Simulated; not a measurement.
# (12,0) C nanotube: bands under strain, part 2 of 3

What gap, if any, does the (12,0) C nanotube have, and how does it change under strain?

DFT PBE, plane waves, PAW; relaxation of a wire's period (the session's first sound run).

So far. Step 2 (The relaxed wire): The cell's length comes to 4.272 Å with spin left out.

## (3) The wire at its relaxed period

This step: DFT PBE, plane waves, PAW; bands of a perfect wire.

At the relaxed period the bands are computed along the axis; those that cross an energy going forward count the channels that a perfect wire would open there.

input.yaml reads:

```yaml
crystal:
  lattice:
    - [16.195, 0.0, 0.0]
    - [0.0, 16.195, 0.0]
    - [0.0, 0.0, 4.2715309069]
  atoms:
    - { symbol: C, position: [0.20744373, 0.499989021, 0.000250365] }
    - { symbol: C, position: [0.246644655, 0.646256389, 0.000247584] }
    - { symbol: C, position: [0.246644655, 0.353721652, 0.000247584] }
    - { symbol: C, position: [0.353721652, 0.753333386, 0.000247584] }
    - { symbol: C, position: [0.353721652, 0.246644655, 0.000247584] }
    - { symbol: C, position: [0.499989021, 0.792534311, 0.000250365] }
    - { symbol: C, position: [0.499989021, 0.20744373, 0.000250365] }
    - { symbol: C, position: [0.646256389, 0.753333386, 0.000247584] }
    - { symbol: C, position: [0.646256389, 0.246644655, 0.000247584] }
    - { symbol: C, position: [0.753333386, 0.646256389, 0.000247584] }
    - { symbol: C, position: [0.753333386, 0.353721652, 0.000247584] }
    - { symbol: C, position: [0.792534311, 0.499989021, 0.000250365] }
    - { symbol: C, position: [0.20744373, 0.499989021, 0.333082968] }
    - { symbol: C, position: [0.246644655, 0.646256389, 0.33308575] }
    - { symbol: C, position: [0.246644655, 0.353721652, 0.33308575] }
    - { symbol: C, position: [0.353721652, 0.753333386, 0.33308575] }
    - { symbol: C, position: [0.353721652, 0.246644655, 0.33308575] }
    - { symbol: C, position: [0.499989021, 0.792534311, 0.333082968] }
    - { symbol: C, position: [0.499989021, 0.20744373, 0.333082968] }
    - { symbol: C, position: [0.646256389, 0.753333386, 0.33308575] }
    - { symbol: C, position: [0.646256389, 0.246644655, 0.33308575] }
    - { symbol: C, position: [0.753333386, 0.646256389, 0.33308575] }
    - { symbol: C, position: [0.753333386, 0.353721652, 0.33308575] }
    - { symbol: C, position: [0.792534311, 0.499989021, 0.333082968] }
    - { symbol: C, position: [0.217416282, 0.575703771, 0.500247609] }
    - { symbol: C, position: [0.217416282, 0.424274271, 0.500247609] }
    - { symbol: C, position: [0.293134866, 0.706843176, 0.500250263] }
    - { symbol: C, position: [0.293134866, 0.293134866, 0.500250263] }
    - { symbol: C, position: [0.424274271, 0.782561759, 0.500247609] }
    - { symbol: C, position: [0.424274271, 0.217416282, 0.500247609] }
    - { symbol: C, position: [0.575703771, 0.782561759, 0.500247609] }
    - { symbol: C, position: [0.575703771, 0.217416282, 0.500247609] }
    - { symbol: C, position: [0.706843176, 0.706843176, 0.500250263] }
    - { symbol: C, position: [0.706843176, 0.293134866, 0.500250263] }
    - { symbol: C, position: [0.782561759, 0.575703771, 0.500247609] }
    - { symbol: C, position: [0.782561759, 0.424274271, 0.500247609] }
    - { symbol: C, position: [0.217416282, 0.575703771, 0.833085724] }
    - { symbol: C, position: [0.217416282, 0.424274271, 0.833085724] }
    - { symbol: C, position: [0.293134866, 0.706843176, 0.833083071] }
    - { symbol: C, position: [0.293134866, 0.293134866, 0.833083071] }
    - { symbol: C, position: [0.424274271, 0.782561759, 0.833085724] }
    - { symbol: C, position: [0.424274271, 0.217416282, 0.833085724] }
    - { symbol: C, position: [0.575703771, 0.782561759, 0.833085724] }
    - { symbol: C, position: [0.575703771, 0.217416282, 0.833085724] }
    - { symbol: C, position: [0.706843176, 0.706843176, 0.833083071] }
    - { symbol: C, position: [0.706843176, 0.293134866, 0.833083071] }
    - { symbol: C, position: [0.782561759, 0.575703771, 0.833085724] }
    - { symbol: C, position: [0.782561759, 0.424274271, 0.833085724] }
kpoints:
  mp_grid: { grid: [1, 1, 19] }
  band_path: { path: ["Γ", Z], npoints: 90 }
scf:
  occupations: { method: fermi_dirac, width: 0.05 }
hamiltonian:
  xc: pbe
output:
  dos: { e_range: [-5, 4] }
  write_potential: true
  write_density: true
  volumetric_format: npy
```

Command:

```sh
dft run input.yaml --threads 4 --pin off --max-ram 16384MiB --backend cpu --events-out ev --progress --plain --runs-dir out
```

Numbers of over 12 decimals in the logs are rounded to 6 here.

Log:

```text
[...]
Crystal: 48 atoms, lattice volume = 1120.329 Å³
Basis set: ecut = 420 eV, 21847 PW (Γ)
Bands: 144, of which v1, the nominal top of the filled ones, is band 96 counted from 1 (95 counted from 0)
Symmetry: 16 space group operations
[...]
k-points: 10 of 19
[...]
SCF iter   1: F=—  HF=-12040.970848 eV  |F-HF|=—  |Δ(HF+E_count)|=         —  Δρ=2.54e-3  dr2=1.25e-1  ethr=1.77e-3  ⟨swp⟩=13.6  Hψ=9497  notcnv=0  defer=216
[...]
SCF iter   6: F=-12040.973273 eV  HF=-12040.973273 eV  |F-HF|=6.17e-8  |Δ(HF+E_count)|=   5.66e-8  Δρ=1.77e-6  dr2=8.35e-8  ethr=5.21e-11  ⟨swp⟩=22.9  Hψ=10992  notcnv=0
SCF 1 converged in 6 iterations: F = -12040.973273 eV  dr2 = 8.35e-8
[...]
NSCF: frozen V_eff on 91 k-points
WARN: The output density's exchange-correlation potential varies sharply where the density is thin. Do not read a vacuum level from v_tot or v_xc, or from such a field of the output density. On a cell that repeats whose density bears no net charge and no dipole along the vacuum's axis use v_es (v_loc + v_h of the components); under efield.dipole_correction with no amplitude use v_es + v_field, which holds any externa [...]
SCF converged after 6 iterations
Free energy (F): -12040.973273 eV
[...]
Internal energy: -12040.959081 eV  (E = F + TS)
E sigma→0 (E₀):  -12040.966177 eV
Entropy (-TS):   -0.014192 eV (-0.296 meV/atom)
Fermi energy:    0.047963 eV
[...]
--- Band table (eV; the first three rows and the last of 10) ---
  k-point 0: bands = [... 92 lower, -0.9856, -0.9856, 0.0243, 0.0277, 0.0697, 0.0702, 0.8112, 0.8112, ... 44 higher]
  k-point 1: bands = [... 92 lower, -1.1353, -1.1353, -0.3713, -0.3697, 0.4580, 0.4603, 0.9653, 0.9653, ... 44 higher]
  k-point 2: bands = [... 92 lower, -1.2661, -1.2661, -0.7930, -0.7917, 0.8588, 0.8618, 1.3292, 1.3292, ... 44 higher]
  k-point 9: bands = [... 92 lower, -2.5891, -2.5891, -2.2111, -2.2094, 1.7981, 1.8064, 2.2922, 2.2922, ... 44 higher]
```

It took 5.9 min on 4 threads of Arm Neoverse V1, shared host; peak memory 7.7 GiB.

Numbers from this step:

* band gap: 0.04208 eV

The electronic bands at the labelled points (eV, zero at the Fermi level; v1 is the highest filled band, c1 the lowest empty one):

```
point     v4     v3     v2     v1    c1    c2    c3    c4
    Γ  -1.03  -1.03  -0.02  -0.02  0.02  0.02  0.76  0.76
    Z  -2.75  -2.75  -2.26  -2.25  1.74  1.75  2.37  2.37
```

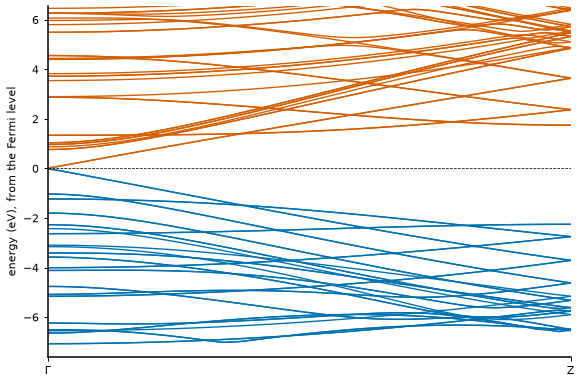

Electronic bands along the path; lines of filled and empty bands in two colours.

The gap is 0.0421 eV, with spin left out.

On this path the gap is direct, 0.04 eV, with the valence top at Γ and the conduction bottom at Γ.

## (4) Strain along the wire, period over the relaxed period 0.96, k-mesh 1×1×15

This step: DFT PBE, plane waves, PAW; relaxation at a fixed period.

The period is set to 0.96 times the relaxed one and the atoms relax within it: strain changes bond lengths and angles, which shifts the bands against each other. Against the first PBE run of this kind, the mesh along the wire has 15 points against 19.

The cell differs from the one that the last finished run ended in (c 4.272 → 4.101 Å).

input.yaml: that of step 3 with these lines changed.

```diff
@@ -4,3 +4,3 @@
     - [0.0, 16.195, 0.0]
-    - [0.0, 0.0, 4.2715309069]
+    - [0.0, 0.0, 4.1006696706]
   atoms:
@@ -55,3 +55,3 @@
 kpoints:
-  mp_grid: { grid: [1, 1, 19] }
+  mp_grid: { grid: [1, 1, 15] }
   band_path: { path: ["Γ", Z], npoints: 90 }
@@ -61,6 +61,6 @@
   xc: pbe
+relax:
+  max_steps: 40
+  f_tol: 0.02
 output:
-  dos: { e_range: [-5, 4] }
-  write_potential: true
-  write_density: true
-  volumetric_format: npy
+  stress: true
```

Log:

```text
Warning: output.stress: scf.convergence.dr2_threshold = 1e-7 eV (the SCF's general default) is looser than the 4.8e-9 eV advised for a printed stress (1e-10 eV for each atom of the cell: 48). What an SCF threshold leaves in a stress goes as its square root, and in the free energy as the threshold itself, and one threshold admits the most on a small cell: [figures from the program's tests cut] Every solve of this run  [...]
[...]
Crystal: 48 atoms, lattice volume = 1075.516 Å³
Basis set: ecut = 420 eV, 20981 PW (Γ), exchange–correlation on 240×240×60 points (8 copies of the dense FFT grid, shifted against one another)
Bands: 144, of which v1, the nominal top of the filled ones, is band 96 counted from 1 (95 counted from 0)
Symmetry: 16 space group operations
[...]
k-points: 8 of 15
[...]
SCF iter   1: F=—  HF=-12038.552022 eV  |F-HF|=—  |Δ(HF+E_count)|=         —  Δρ=3.18e-3  dr2=2.05e-1  ethr=1.77e-3  ⟨swp⟩=13.8  Hψ=7500  notcnv=0  defer=186
[...]
SCF iter   6: F=-12038.540202 eV  HF=-12038.540202 eV  |F-HF|=4.27e-7  |Δ(HF+E_count)|=   3.52e-6  Δρ=4.98e-6  dr2=5.27e-7  ethr=5.21e-9  ⟨swp⟩=3.0  Hψ=3672  notcnv=0
SCF 1 converged in 6 iterations: F = -12038.540202 eV  dr2 = 5.27e-7
[...]
relax step   1: F+E_penalty+E_count = -12038.54020221 eV  Δ(F+E_penalty+E_count) = +0.000e0 eV  max|allowed force component| = 7.337e-1 eV/Å  Δτ_max = 0.0000 Å  (6 SCF iters, dr2 threshold 1.00e-5 eV, accepted)
[...]
SCF iter   5: F=-12038.717692 eV  HF=-12038.717698 eV  |F-HF|=6.61e-6  |Δ(HF+E_count)|=   1.72e-5  Δρ=1.64e-5  dr2=8.18e-6  ethr=1.75e-8  ⟨swp⟩=4.9  Hψ=3675  notcnv=0
SCF 2 converged in 5 iterations: F = -12038.717692 eV  dr2 = 8.18e-6
[...]
relax step   2: F+E_penalty+E_count = -12038.71769170 eV  Δ(F+E_penalty+E_count) = -1.775e-1 eV  max|allowed force component| = 3.437e-1 eV/Å  Δτ_max = 0.0306 Å  (5 SCF iters, dr2 threshold 3.36e-5 eV, accepted)
SCF iter   1: F=—  HF=-12038.772705 eV  |F-HF|=—  |Δ(HF+E_count)|=         —  Δρ=2.99e-3  dr2=8.16e-2  ethr=4.43e-4  ⟨swp⟩=3.6  Hψ=2479  notcnv=0  defer=306
[...]
SCF iter   6: F=-12038.748434 eV  HF=-12038.748434 eV  |F-HF|=4.03e-8  |Δ(HF+E_count)|=   2.14e-6  Δρ=2.79e-6  dr2=9.36e-8  ethr=3.85e-9  ⟨swp⟩=2.9  Hψ=3372  notcnv=0
SCF 3 converged in 6 iterations: F = -12038.748434 eV  dr2 = 9.36e-8
[...]
relax step   3: F+E_penalty+E_count = -12038.74843373 eV  Δ(F+E_penalty+E_count) = -3.074e-2 eV  max|allowed force component| = 6.045e-3 eV/Å  Δτ_max = 0.0121 Å  (6 SCF iters, dr2 threshold 7.38e-6 eV, accepted)
[...]
SCF iter   3: F=-12038.748434 eV  HF=-12038.748434 eV  |F-HF|=1.28e-9  |Δ(HF+E_count)|=   1.42e-9  Δρ=8.12e-7  dr2=4.95e-9  ethr=1.08e-11  ⟨swp⟩=2.0  Hψ=2664  notcnv=0
SCF 4 converged in 3 iterations: F = -12038.748434 eV  dr2 = 4.95e-9
relax step   4: F+E_penalty+E_count = -12038.74843377 eV  Δ(F+E_penalty+E_count) = -4.060e-8 eV  max|allowed force component| = 6.027e-3 eV/Å  Δτ_max = 0.0000 Å  (3 SCF iters, accepted)
[...]
the band table was solved once a step of the walk had ended and its energy, with any forces and stress, was formed, with the checks that follow a solve (7837 applications of the Hamiltonian). They found nothing against the state; the energy, forces and stress were not computed again (output.eigenvalues in the input reference)
[...]
SCF converged after 3 iterations
Free energy (F): -12038.748434 eV
[...]
Internal energy: -12038.747744 eV  (E = F + TS)
E sigma→0 (E₀):  -12038.748089 eV
Entropy (-TS):   -0.000690 eV (-0.014 meV/atom)
Fermi energy:    0.312381 eV
[...]
--- Forces (eV/Å), atoms counted from 1 ---
  atom   1  C     -0.00059034    -0.00000000     0.00589777
  atom   2  C     -0.00088472    -0.00021154     0.00602681
  atom   3  C     -0.00088472     0.00021154     0.00602681
  atom   4  C      0.00021154     0.00088472     0.00602681
  atom   5  C      0.00021154    -0.00088472     0.00602681
  atom   6  C      0.00000000     0.00059034     0.00589777
  atom   7  C      0.00000000    -0.00059034     0.00589777
  atom   8  C     -0.00021154     0.00088472     0.00602681
  atom   9  C     -0.00021154    -0.00088472     0.00602681
  atom  10  C      0.00088472    -0.00021154     0.00602681
  atom  11  C      0.00088472     0.00021154     0.00602681
  atom  12  C      0.00059034     0.00000000     0.00589777
  atom  13  C     -0.00059034    -0.00000000    -0.00589777
  atom  14  C     -0.00088472    -0.00021154    -0.00602681
  atom  15  C     -0.00088472     0.00021154    -0.00602681
  atom  16  C      0.00021154     0.00088472    -0.00602681
  atom  17  C      0.00021154    -0.00088472    -0.00602681
  atom  18  C      0.00000000     0.00059034    -0.00589777
  atom  19  C      0.00000000    -0.00059034    -0.00589777
  atom  20  C     -0.00021154     0.00088472    -0.00602681
  atom  21  C     -0.00021154    -0.00088472    -0.00602681
  atom  22  C      0.00088472    -0.00021154    -0.00602681
  atom  23  C      0.00088472     0.00021154    -0.00602681
  atom  24  C      0.00059034     0.00000000    -0.00589777
  atom  25  C     -0.00076577    -0.00039951     0.00515732
  atom  26  C     -0.00076577     0.00039951     0.00515732
  atom  27  C     -0.00046573     0.00046573     0.00524922
  atom  28  C     -0.00046573    -0.00046573     0.00524922
  atom  29  C      0.00039951     0.00076577     0.00515732
  atom  30  C      0.00039951    -0.00076577     0.00515732
  atom  31  C     -0.00039951     0.00076577     0.00515732
  atom  32  C     -0.00039951    -0.00076577     0.00515732
  atom  33  C      0.00046573     0.00046573     0.00524922
  atom  34  C      0.00046573    -0.00046573     0.00524922
  atom  35  C      0.00076577    -0.00039951     0.00515732
  atom  36  C      0.00076577     0.00039951     0.00515732
  atom  37  C     -0.00076577    -0.00039951    -0.00515732
  atom  38  C     -0.00076577     0.00039951    -0.00515732
  atom  39  C     -0.00046573     0.00046573    -0.00524922
  atom  40  C     -0.00046573    -0.00046573    -0.00524922
  atom  41  C      0.00039951     0.00076577    -0.00515732
  atom  42  C      0.00039951    -0.00076577    -0.00515732
  atom  43  C     -0.00039951     0.00076577    -0.00515732
  atom  44  C     -0.00039951    -0.00076577    -0.00515732
  atom  45  C      0.00046573     0.00046573    -0.00524922
  atom  46  C      0.00046573    -0.00046573    -0.00524922
  atom  47  C      0.00076577    -0.00039951    -0.00515732
  atom  48  C      0.00076577     0.00039951    -0.00515732
  max |Σ_I F_I| component: 3.47e-18 eV/Å
--- Stress (GPa, compression-positive) ---
        0.009951       0.000000       0.000000
        0.000000       0.009951       0.000000
        0.000000       0.000000      16.431676
  P = ⅓ Tr σ = 5.4839 GPa (54.839 kbar)
--- Band table (eV; the first three rows and the last of 8) ---
  k-point 0: bands = [... 92 lower, -0.4559, -0.4559, 0.0338, 0.0373, 0.5890, 0.5897, 0.9257, 0.9257, ... 44 higher]
  k-point 1: bands = [... 92 lower, -0.7576, -0.7576, -0.2921, -0.2898, 0.8930, 0.8953, 1.2261, 1.2261, ... 44 higher]
  k-point 2: bands = [... 92 lower, -1.3402, -1.3402, -0.8096, -0.8079, 1.3505, 1.3543, 1.8056, 1.8056, ... 44 higher]
  k-point 7: bands = [... 92 lower, -2.5291, -2.5291, -2.2217, -2.2200, 2.0373, 2.0470, 2.4773, 2.4773, ... 44 higher]
--- Relaxed structure (4 steps of the walk, 4 accepted, 0 SCFs on fresh bases) ---
  F+E_penalty+E_count = -12038.74843377 eV   max|allowed force component| = 6.027e-3 eV/Å
  atoms:
    - { symbol: C, position: [0.204854, 0.499989, -0.00137368] }
    - { symbol: C, position: [0.244398, 0.647556, -0.00137311] }
    - { symbol: C, position: [0.244398, 0.352422, -0.00137311] }
    - { symbol: C, position: [0.352422, 0.755580, -0.00137311] }
    - { symbol: C, position: [0.352422, 0.244398, -0.00137311] }
    - { symbol: C, position: [0.499989, 0.795124, -0.00137368] }
    - { symbol: C, position: [0.499989, 0.204854, -0.00137368] }
    - { symbol: C, position: [0.647556, 0.755580, -0.00137311] }
    - { symbol: C, position: [0.647556, 0.244398, -0.00137311] }
    - { symbol: C, position: [0.755580, 0.647556, -0.00137311] }
    - { symbol: C, position: [0.755580, 0.352422, -0.00137311] }
    - { symbol: C, position: [0.795124, 0.499989, -0.00137368] }
    - { symbol: C, position: [0.204854, 0.499989, 0.334707] }
    - { symbol: C, position: [0.244398, 0.647556, 0.334706] }
    - { symbol: C, position: [0.244398, 0.352422, 0.334706] }
    - { symbol: C, position: [0.352422, 0.755580, 0.334706] }
    - { symbol: C, position: [0.352422, 0.244398, 0.334706] }
    - { symbol: C, position: [0.499989, 0.795124, 0.334707] }
    - { symbol: C, position: [0.499989, 0.204854, 0.334707] }
    - { symbol: C, position: [0.647556, 0.755580, 0.334706] }
    - { symbol: C, position: [0.647556, 0.244398, 0.334706] }
    - { symbol: C, position: [0.755580, 0.647556, 0.334706] }
    - { symbol: C, position: [0.755580, 0.352422, 0.334706] }
    - { symbol: C, position: [0.795124, 0.499989, 0.334707] }
    - { symbol: C, position: [0.214913, 0.576376, 0.498629] }
    - { symbol: C, position: [0.214913, 0.423602, 0.498629] }
    - { symbol: C, position: [0.291299, 0.708679, 0.498629] }
    - { symbol: C, position: [0.291299, 0.291299, 0.498629] }
    - { symbol: C, position: [0.423602, 0.785065, 0.498629] }
    - { symbol: C, position: [0.423602, 0.214913, 0.498629] }
    - { symbol: C, position: [0.576376, 0.785065, 0.498629] }
    - { symbol: C, position: [0.576376, 0.214913, 0.498629] }
    - { symbol: C, position: [0.708679, 0.708679, 0.498629] }
    - { symbol: C, position: [0.708679, 0.291299, 0.498629] }
    - { symbol: C, position: [0.785065, 0.576376, 0.498629] }
    - { symbol: C, position: [0.785065, 0.423602, 0.498629] }
    - { symbol: C, position: [0.214913, 0.576376, 0.834705] }
    - { symbol: C, position: [0.214913, 0.423602, 0.834705] }
    - { symbol: C, position: [0.291299, 0.708679, 0.834704] }
    - { symbol: C, position: [0.291299, 0.291299, 0.834704] }
    - { symbol: C, position: [0.423602, 0.785065, 0.834705] }
    - { symbol: C, position: [0.423602, 0.214913, 0.834705] }
    - { symbol: C, position: [0.576376, 0.785065, 0.834705] }
    - { symbol: C, position: [0.576376, 0.214913, 0.834705] }
    - { symbol: C, position: [0.708679, 0.708679, 0.834704] }
    - { symbol: C, position: [0.708679, 0.291299, 0.834704] }
    - { symbol: C, position: [0.785065, 0.576376, 0.834705] }
    - { symbol: C, position: [0.785065, 0.423602, 0.834705] }
```

Elapsed: 6.3 min, on 4 threads; peak memory 7.6 GiB; 25 min of CPU time.

Step by step:

```csv
step,energy less that of the first step (eV),largest force component (eV/Å)
1,0.0000,0.7337
2,-0.1775,0.3437
3,-0.2082,0.0060
4,-0.2082,0.0060
```

Forces are held to the 16 operations that the run works with; a distortion that breaks them can't arise in this run.

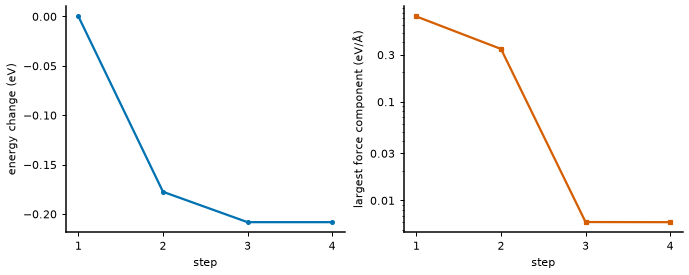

Energy and largest force along the relaxation.

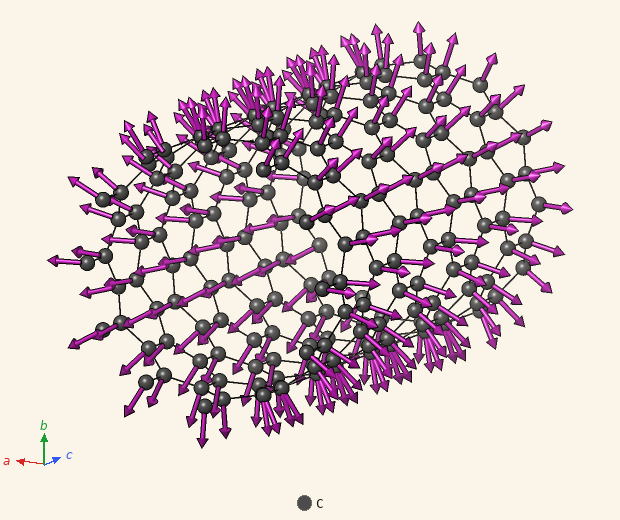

Displacements in the relaxation, exaggerated; the longest in the cell stands for 0.04 Å. 1×1×4 cells are drawn. Some periodic images of atoms are drawn too.

The atoms that moved most (Å):

```
atom      dx      dy      dz  length
 C28  -0.030  -0.030  -0.007   0.043
 C40  -0.030  -0.030   0.007   0.043
 C34   0.030  -0.030  -0.007   0.043
 C27  -0.030   0.030  -0.007   0.043
 C46   0.030  -0.030   0.007   0.043
 C39  -0.030   0.030   0.007   0.043
 C33   0.030   0.030  -0.007   0.043
 C45   0.030   0.030   0.007   0.043
```

Numbers from this step:

| Quantity | Value |
| --- | --- |
| energy at zero smearing | -12038.7481 eV |
| band gap | 0.5517 eV |

Electronic bands along the path, in eV, zero at the Fermi level; v1 is the highest filled band, c1 the lowest empty one:

```csv
point,v4,v3,v2,v1,c1,c2,c3,c4
Γ,-0.77,-0.77,-0.28,-0.28,0.28,0.28,0.61,0.61
Z,-3.00,-3.00,-2.53,-2.53,1.71,1.72,2.32,2.32
```

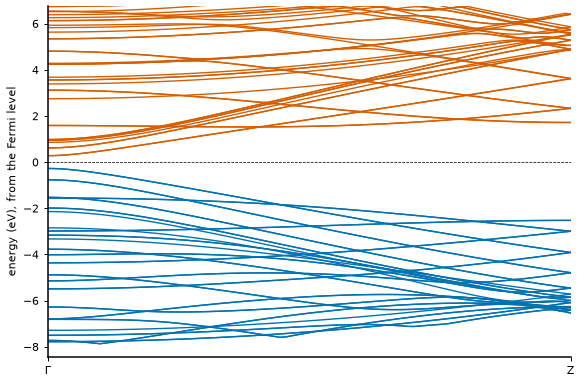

Electronic bands along the path; lines of filled and empty bands in two colours.

The gap is 0.552 eV, against 0.0421 eV under PBE at the relaxed period.

[end of part 2 of 3]

[Logs are printed without paths, hosts, clocks, repeated set-up lines and the standing remarks that a program may print on its own settings, such as how far it seeks lower states.]

[Hosts, paths, dates, database ids (printed as entryN), source tags and the programs' standing remarks are cut or masked in the printed files.]
